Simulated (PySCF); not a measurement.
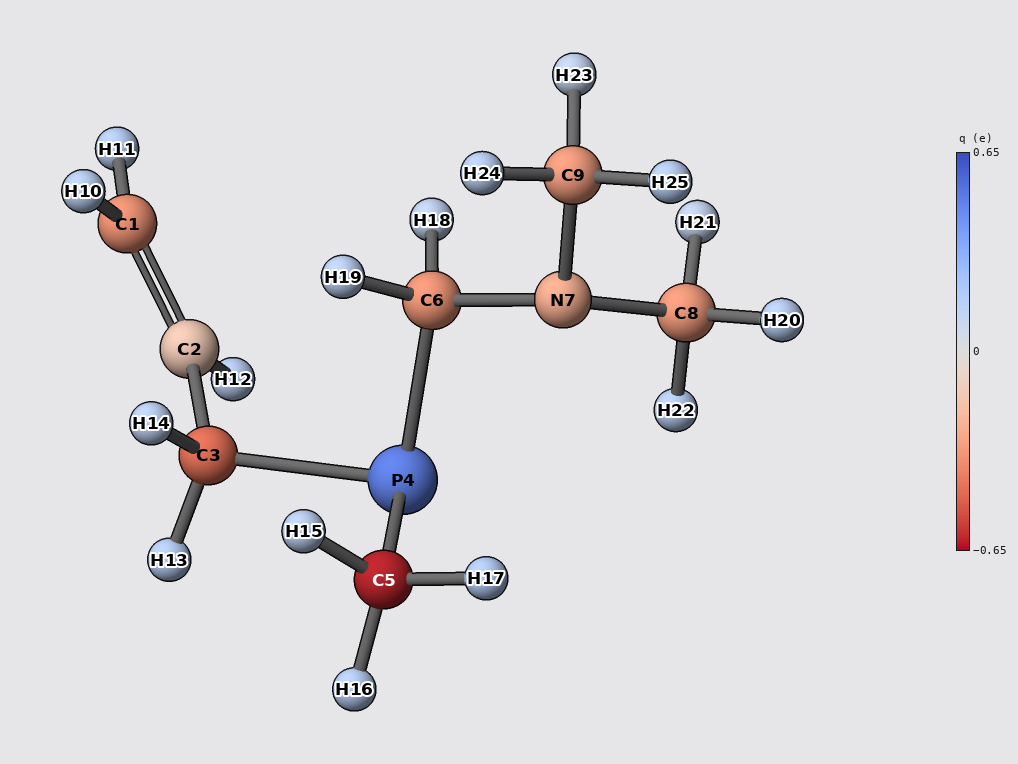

Atoms are coloured by their IAO charges. The computed structure is the end point of a GFN2-xTB optimisation. No frequency run is at hand to confirm it as a minimum. Properties computed with PBE0/pcSseg-1, gas phase (PySCF 2.14.0).

List the IAO charges.

| atom | value (e) |
| --- | --- |
| C1 | −0.33 |
| C2 | −0.13 |
| C3 | −0.43 |
| P4 | 0.48 |
| C5 | −0.61 |
| C6 | −0.32 |
| N7 | −0.25 |
| C8 | −0.31 |
| C9 | −0.30 |
| H10 | 0.14 |
| H11 | 0.15 |
| H12 | 0.15 |
| H13 | 0.15 |
| H14 | 0.13 |
| H15 | 0.14 |
| H16 | 0.15 |
| H17 | 0.17 |
| H18 | 0.11 |
| H19 | 0.13 |
| H20 | 0.14 |
| H21 | 0.10 |
| H22 | 0.15 |
| H23 | 0.10 |
| H24 | 0.14 |
| H25 | 0.14 |

The geometry is semi-empirical. Around P such bond lengths and angles can be off by a tenth of an ångström or more and by several degrees, and values that hang on the shape move with them.

Time and hardware: the PBE0/pcSseg-1 NMR shielding run behind this (25 atoms in its input) took 67 s of wall time on one thread of Arm Neoverse V1, with a peak memory of 1.1 GiB. The host was shared with other jobs, which can slow a run.
